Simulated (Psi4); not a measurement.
**Run report: CAlClNO, geometry relaxation (part 1 of 3)**

- system: CAlClNO, multiplicity 2
- method: r2SCAN/def2-SVP, UKS, dispersion D4 (Psi4 1.11)

The run did not end well.

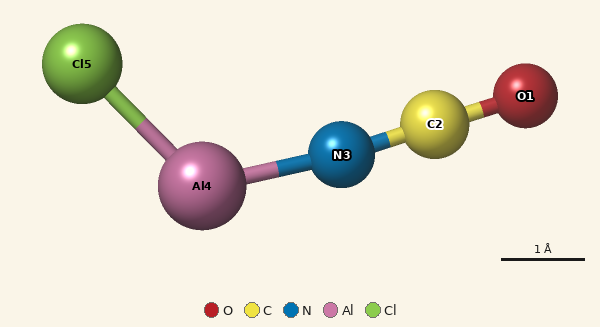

Fig. 1: The input geometry (ball-and-stick view, seen on its broad side; atoms are numbered from 1 in the order of the input). Sticks mark near contacts. Bond lengths as drawn: Al–Cl 2.06 Å, Al–N 1.74 Å, C–N 1.20 Å and C–O 1.16 Å.

**The input (input.in)**
```
memory 1600 mb

molecule {
  0 2
  O     -3.26166729    -0.56937448     4.44822632
  C     -1.95492168    -0.46241598     2.68643466
  N     -0.60735798    -0.37095324     0.87267552
  Al     1.31298171     0.06254993    -1.76387036
  Cl     1.98421243     3.61580197    -3.22727428
  units bohr
  symmetry c1
}

set basis def2-SVP
set reference uks
set geom_maxiter 50

opt('r2scan-d4')
```

Machine: 1 thread of Intel Xeon (Granite Rapids), 64 GiB of memory available, shared host.

Launched with:
```bash
psi4 -n 1 input.in input.out
```

**The program's output**
```
Psi4 1.11 release

gradient() will perform analytic gradient computation.

   => Loading Basis Set <=

    Name: DEF2-SVP
    Role: ORBITAL
    Keyword: BASIS

   => R2SCAN-D4(BJ,EEQ)ATM: Empirical Dispersion <=

        a1 =       0.515592
        a2 =       5.773429
       alp =      16.000000
        s6 =       1.000000
        s8 =       0.601875
        s9 =       1.000000
        ga =       3.000000
        gc =       2.000000
        wf =       6.000000

         ---------------------------------------------------------
                                   SCF
                              UKS Reference
                        1 Threads,   1525 MiB Core
         ---------------------------------------------------------

  ==> Geometry <==

    Molecular point group: c1
    Full point group: C1

    Geometry (in Bohr), charge = 0, multiplicity = 2:

       Center              X                  Y                   Z               Mass
    ------------   -----------------  -----------------  -----------------  -----------------
         O           -3.460591699043    -1.611021942975     4.879590993575    15.994914619570
         C           -2.153846089043    -1.504063442975     3.117799333575    12.000000000000
         N           -0.806282389043    -1.412600702975     1.304040193575    14.003074004430
         AL           1.114057300957    -0.979097532975    -1.332505686425    26.981538530000
         CL           1.785288020957     2.574154507025    -2.795909606425    34.968852682000

  Running in c1 symmetry.

  Rotational constants: A =      0.47505  B =      0.04092  C =      0.03767 [cm^-1]
  Rotational constants: A =  14241.55589  B =   1226.63869  C =   1129.36541 [MHz]
  Nuclear repulsion =  209.542617557531287

  Charge       = 0
  Multiplicity = 2
  Electrons    = 51
  Nalpha       = 26
  Nbeta        = 25

  ==> Algorithm <==

  SCF Algorithm Type is DF.
  DIIS enabled.
  MOM disabled.
  Fractional occupation disabled.
  Guess Type is SAD.
  Energy threshold   = 1.00e-08
  Density threshold  = 1.00e-08
  Integral threshold = 1.00e-12

  ==> Primary Basis <==

  Basis Set: DEF2-SVP
    Blend: DEF2-SVP
    Number of shells: 34
    Number of basis functions: 78
    Number of Cartesian functions: 83
    Spherical Harmonics?: true
    Max angular momentum: 2

  ==> DFT Potential <==

   => LibXC <=

    Version 7.1.2

   => Composite Functional: R2SCAN-D4BJEEQATM <=

    r2SCAN Meta-GGA XC Functional  (0.1021/acs.jpclett.0c02405)

    Deriv               =              1
    GGA                 =           TRUE
    Meta                =           TRUE

    Exchange Hybrid     =          FALSE
    MP2 Hybrid          =          FALSE

   => Exchange Functionals <=

    1.0000   XC_MGGA_X_R2SCAN

   => Correlation Functionals <=

    1.0000   XC_MGGA_C_R2SCAN

   => LibXC Density Thresholds  <==

    XC_MGGA_C_R2SCAN:  1.00E-15
    XC_MGGA_X_R2SCAN:  1.00E-11

   => Molecular Quadrature <=

    Radial Scheme          =       TREUTLER
    Pruning Scheme         =           NONE
    Nuclear Scheme         =       TREUTLER

    Blocking Scheme        =         OCTREE
    BS radius alpha        =              1
    Pruning alpha          =              1
    Radial Points          =             75
    Spherical Points       =            302
    Total Points           =         108300
    Total Blocks           =            892
    Max Points             =            256
    Max Functions          =             74
    Weights Tolerance      =       1.00E-15

   => Loading Basis Set <=

    Name: (DEF2-SVP AUX)
    Role: JKFIT
    Keyword: DF_BASIS_SCF

  ==> Integral Setup <==

  DFHelper Memory: AOs need 0.023 GiB; user supplied 0.686 GiB.
  SCF_SUBTYPE=INCORE selected. In-core MEM_DF algorithm will be used.
  Using in-core AOs.

  ==> MemDFJK: Density-Fitted J/K Matrices <==

    J tasked:                   Yes
    K tasked:                    No
    wK tasked:                   No
    Memory [MiB]:               702
    Algorithm:                 Core
    Schwarz Cutoff:           1E-12
    Mask sparsity (%):       8.7114
    Fitting Condition:        1E-10

   => Auxiliary Basis Set <=

  Basis Set: (DEF2-SVP AUX)
    Blend: DEF2-UNIVERSAL-JKFIT
    Number of shells: 151
    Number of basis functions: 485
    Number of Cartesian functions: 585
    Spherical Harmonics?: true
    Max angular momentum: 4

  Cached 100.0% of DFT collocation blocks in 0.432 [GiB].

  Minimum eigenvalue in the overlap matrix is 3.0289003288E-03.
  Reciprocal condition number of the overlap matrix is 7.2901993481E-04.
    Using symmetric orthogonalization.

  ==> Pre-Iterations <==

  SCF Guess: Superposition of Atomic Densities via on-the-fly atomic UHF (no occupation information).

   -------------------------
    Irrep   Nso     Nmo
   -------------------------
     A         78      78
   -------------------------
    Total      78      78
   -------------------------

  ==> Iterations <==

                           Total Energy        Delta E     RMS |[F,P]|

   @DF-UKS iter SAD:  -869.92105613003253   -8.69921e+02   0.00000e+00
   @DF-UKS iter   1:  -870.03255942516478   -1.11503e-01   1.03422e-02 DIIS/ADIIS
   @DF-UKS iter   2:  -869.32202542783659    7.10534e-01   1.69649e-02 DIIS/ADIIS
   @DF-UKS iter   3:  -870.29306376002523   -9.71038e-01   2.88209e-03 DIIS/ADIIS
   @DF-UKS iter   4:  -870.29592367215992   -2.85991e-03   2.84426e-03 DIIS/ADIIS
   @DF-UKS iter   5:  -870.31551983452187   -1.95962e-02   7.06463e-04 DIIS/ADIIS
   @DF-UKS iter   6:  -870.31691579324104   -1.39596e-03   1.02010e-04 DIIS/ADIIS
   @DF-UKS iter   7:  -870.31694973327149   -3.39400e-05   4.12063e-05 DIIS
   @DF-UKS iter   8:  -870.31695653462680   -6.80136e-06   7.34634e-06 DIIS
   @DF-UKS iter   9:  -870.31695670310057   -1.68474e-07   4.28537e-06 DIIS
   @DF-UKS iter  10:  -870.31695676372328   -6.06227e-08   1.41055e-06 DIIS
   @DF-UKS iter  11:  -870.31695677219398   -8.47069e-09   3.26367e-07 DIIS
   @DF-UKS iter  12:  -870.31695677281311   -6.19139e-10   8.23207e-08 DIIS
   @DF-UKS iter  13:  -870.31695677285586   -4.27463e-11   3.34981e-08 DIIS
   @DF-UKS iter  14:  -870.31695677286132   -5.45697e-12   1.16608e-08 DIIS
   @DF-UKS iter  15:  -870.31695677286223   -9.09495e-13   4.65810e-09 DIIS
  Energy and wave function converged.

  ==> Post-Iterations <==

   Electrons on quadrature grid:
      Nalpha   =   26.0000007085 ; deviation = 7.085e-07
      Nbeta    =   25.0000006461 ; deviation = 6.461e-07
      Ntotal   =   51.0000013546 ; deviation = 1.355e-06

   @Spin Contamination Metric:   2.433738083E-03
   @S^2 Expected:                7.500000000E-01
   @S^2 Observed:                7.524337381E-01
   @S   Expected:                5.000000000E-01
   @S   Observed:                5.000000000E-01

    Orbital Energies [Eh]
    ---------------------

    Alpha Occupied:

       1A   -101.167347     2A    -55.810194     3A    -19.016008
       4A    -14.188220     5A    -10.189037     6A     -9.368475
       7A     -7.115697     8A     -7.111244     9A     -7.110603
      10A     -4.123092    11A     -2.666433    12A     -2.663202
      13A     -2.661238    14A     -1.068107    15A     -0.892151
      16A     -0.783599    17A     -0.532751    18A     -0.465799
      19A     -0.439545    20A     -0.439413    21A     -0.386542
      22A     -0.321620    23A     -0.320785    24A     -0.293607
      25A     -0.289912    26A     -0.207281

    Alpha Virtual:

      27A     -0.088694    28A     -0.006425    29A      0.026627
      30A      0.042381    31A      0.071637    32A      0.099937
      33A      0.135217    34A      0.274275    35A      0.279573
      36A      0.288978    37A      0.353384    38A      0.372363
      39A      0.423797    40A      0.441169    41A      0.473601
      42A      0.478439    43A      0.489432    44A      0.523209
      45A      0.631793    46A      0.669597    47A      0.746599
      48A      0.750657    49A      0.779627    50A      0.800090
      51A      0.834022    52A      0.886791    53A      0.902391
      54A      0.941844    55A      0.968390    56A      0.986379
      57A      1.022483    58A      1.113434    59A      1.122462
      60A      1.129964    61A      1.328359    62A      1.414899
      63A      1.541379    64A      1.542125    65A      1.571779
      66A      1.591508    67A      1.620862    68A      2.188749
      69A      2.191191    70A      2.537534    71A      2.549743
      72A      2.640040    73A      2.640089    74A      2.769807
      75A      3.409016    76A      3.451216    77A      3.460856
      78A      3.853495

    Beta Occupied:

       1A   -101.166377     2A    -55.807523     3A    -19.016011
       4A    -14.186296     5A    -10.188675     6A     -9.367907
       7A     -7.113781     8A     -7.110815     9A     -7.109728
      10A     -4.120011    11A     -2.662884    12A     -2.658223
      13A     -2.656573    14A     -1.067993    15A     -0.890718
      16A     -0.779009    17A     -0.526256    18A     -0.464978
      19A     -0.439424    20A     -0.438017    21A     -0.378902
      22A     -0.319150    23A     -0.315716    24A     -0.292595
      25A     -0.287199

    Beta Virtual:

      26A     -0.116014    27A     -0.049842    28A      0.002535
      29A      0.047307    30A      0.052176    31A      0.092044
      32A      0.122304    33A      0.145267    34A      0.296719
      35A      0.302453    36A      0.313608    37A      0.399011
      38A      0.414653    39A      0.442503    40A      0.443536
      41A      0.480194    42A      0.496468    43A      0.499424
      44A      0.544405    45A      0.639584    46A      0.677401
      47A      0.750381    48A      0.754072    49A      0.786577
      50A      0.806530    51A      0.845204    52A      0.893130
      53A      0.905453    54A      0.956310    55A      0.973540
      56A      0.990542    57A      1.033703    58A      1.116620
      59A      1.126499    60A      1.135268    61A      1.337858
      62A      1.425657    63A      1.542725    64A      1.543469
      65A      1.574614    66A      1.593997    67A      1.623261
      68A      2.193148    69A      2.195598    70A      2.541617
      71A      2.555333    72A      2.640118    73A      2.640162
      74A      2.773912    75A      3.414119    76A      3.452332
      77A      3.463012    78A      3.855198

    Final Occupation by Irrep:
              A
    DOCC [    25 ]
    SOCC [     1 ]
    NA   [    26 ]
    NB   [    25 ]

  @DF-UKS Final Energy:  -870.31695677286223

   => Energetics <=

    Nuclear Repulsion Energy =            209.5426175575312868
    One-Electron Energy =               -1617.4253039895829716
    Two-Electron Energy =                 605.3066330580254544
    DFT Exchange-Correlation Energy =     -67.7397551205801278
    Empirical Dispersion Energy =          -0.0011482782557784
    VV10 Nonlocal Energy =                  0.0000000000000000
    Total Energy =                       -870.3169567728622269

  UHF NO Occupations:
  HONO-2 :   24  A 1.9996287
  HONO-1 :   25  A 1.9992682
  HONO-0 :   26  A 1.0000000
  LUNO+0 :   27  A 0.0007318
  LUNO+1 :   28  A 0.0003713
  LUNO+2 :   29  A 0.0000558
  LUNO+3 :   30  A 0.0000227

Computation Completed

Properties will be evaluated at   0.000000,   0.000000,   0.000000 [a0]

Properties computed using the SCF density matrix

 Multipole Moments:

 ------------------------------------------------------------------------------------
     Multipole            Electronic (a.u.)      Nuclear  (a.u.)        Total (a.u.)
 ------------------------------------------------------------------------------------

 L = 1.  Multiply by 2.5417464519 to convert [e a0] to [Debye]
 Dipole X            :          1.7254431           -1.4191456            0.3062976
 Dipole Y            :          0.3934389           -0.7684024           -0.3749636
 Dipole Z            :         -2.3683066            2.0187681           -0.3495385
 Magnitude           :                                                    0.5971541

 ------------------------------------------------------------------------------------

	total time  =         10 seconds =       0.17 minutes

         ------------------------------------------------------------
                                   SCF GRAD
         ------------------------------------------------------------

  ==> Geometry <==

    Molecular point group: c1
    Full point group: C1

    Geometry (in Bohr), charge = 0, multiplicity = 2:

       Center              X                  Y                   Z               Mass
    ------------   -----------------  -----------------  -----------------  -----------------
         O           -3.460591699043    -1.611021942975     4.879590993575    15.994914619570
         C           -2.153846089043    -1.504063442975     3.117799333575    12.000000000000
         N           -0.806282389043    -1.412600702975     1.304040193575    14.003074004430
         AL           1.114057300957    -0.979097532975    -1.332505686425    26.981538530000
         CL           1.785288020957     2.574154507025    -2.795909606425    34.968852682000

  Nuclear repulsion =  209.542617557531258

  ==> Basis Set <==

  Basis Set: DEF2-SVP
    Blend: DEF2-SVP
    Number of shells: 34
    Number of basis functions: 78
    Number of Cartesian functions: 83
    Spherical Harmonics?: true
    Max angular momentum: 2

  ==> DFJKGrad: Density-Fitted SCF Gradients <==

    Gradient:                    1
    J tasked:                  Yes
    K tasked:                   No
    wK tasked:                  No
    Integrals threads:           1
    Memory [MiB]:             1144
    Schwarz Cutoff:          1E-12
    Fitting Condition:       1E-10

   => Auxiliary Basis Set <=

  Basis Set: (DEF2-SVP AUX)
    Blend: DEF2-UNIVERSAL-JKFIT
    Number of shells: 151
    Number of basis functions: 485
    Number of Cartesian functions: 585
    Spherical Harmonics?: true
    Max angular momentum: 4

   => Molecular Quadrature <=

    Radial Scheme          =       TREUTLER
    Pruning Scheme         =           NONE
    Nuclear Scheme         =       TREUTLER

    Blocking Scheme        =         OCTREE
    BS radius alpha        =              1
    Pruning alpha          =              1
    Radial Points          =             75
    Spherical Points       =            302
    Total Points           =         108300
    Total Blocks           =            892
    Max Points             =            256
    Max Functions          =             74
    Weights Tolerance      =       1.00E-15

  -Total Gradient:
     Atom            X                  Y                   Z
    ------   -----------------  -----------------  -----------------
       1        0.010847236491     0.001478968426    -0.014721543058
       2        0.002996911107     0.000855187518    -0.004142045646
       3       -0.003031182462    -0.003092740879     0.004534900933
       4       -0.009613872152     0.017022170515     0.010135593717
       5       -0.002257471879    -0.016860260933     0.005702380608

	total time  =          1 seconds =       0.02 minutes

    			-----------------------------------------

    			 OPTKING 3.0: for geometry optimizations

    			        with contributions from

    			-----------------------------------------

	                            ===> Fragment 1 <==

	 Z (Atomic Numbers)          Masses                          Geom
	       8.000000            15.994915         -3.46059170 -1.61102194  4.87959099
	       6.000000            12.000000         -2.15384609 -1.50406344  3.11779933
	       7.000000            14.003074         -0.80628239 -1.41260070  1.30404019
	      13.000000            26.981539          1.11405730 -0.97909753 -1.33250569
	      17.000000            34.968853          1.78528802  2.57415451 -2.79590961

	 - Coordinate -           - BOHR/RAD -       - ANG/DEG -
[... cut ...]
	      13.000000            26.981539          1.13936037 -1.01798363 -1.36668141
	      17.000000            34.968853          1.79179927  2.61618157 -2.81018373

	 - Coordinate -           - BOHR/RAD -       - ANG/DEG -
	 R(1,2)           =         2.212101           1.170593
	 R(2,3)           =         2.284734           1.209029
	 R(3,4)           =         3.347618           1.771483
	 R(4,5)           =         3.964408           2.097874
	 L(1,2,3)         =         3.122370         178.898628
	 l(1,2,3)         =         3.141593         180.000000
	 B(3,4,5)         =         2.094155         119.986226
	 L(2,3,4)         =         3.056758         175.139331
	 l(2,3,4)         =         3.141593         180.000000
	 L(1,2,4)         =         3.099683         177.598742
	 l(1,2,4)         =         3.141593         180.000000

	        --- Internal Coordinate Step in ANG or DEG, aJ/ANG or AJ/DEG ---
	-------------------------------------------------------------------------------
	           Coordinate      Previous         Force          Change          New
	           ----------      --------        ------          ------        ------
	               R(1,2)       1.17059        0.00845       -0.00000       1.17059
	               R(2,3)       1.20903       -0.02268        0.00000       1.20903
	               R(3,4)       1.77148        0.02945       -0.00000       1.77148
	               R(4,5)       2.09787        0.04618        0.00000       2.09787
	             L(1,2,3)     178.89863       -0.00741       -0.03201     178.86662
	             l(1,2,3)     180.00000       -0.01219        0.01623     180.01623
	             B(3,4,5)     119.98623       -0.00026        0.00000     119.98623
	             L(2,3,4)     175.13933       -0.00294       -0.01835     175.12098
	             l(2,3,4)     180.00000        0.00795       -0.01167     179.98833
	             L(1,2,4)     177.59874        0.00997        0.01637     177.61511
	             l(1,2,4)     180.00000       -0.01051        0.01626     180.01626
	-------------------------------------------------------------------------------

	                                 ==> Convergence Check <==
```

Cost: the Psi4 run behind this (5 atoms in its input) lasted 4.3 min of wall time on one thread of Intel Xeon 6975P-C (Granite Rapids). The machine was shared with other jobs.
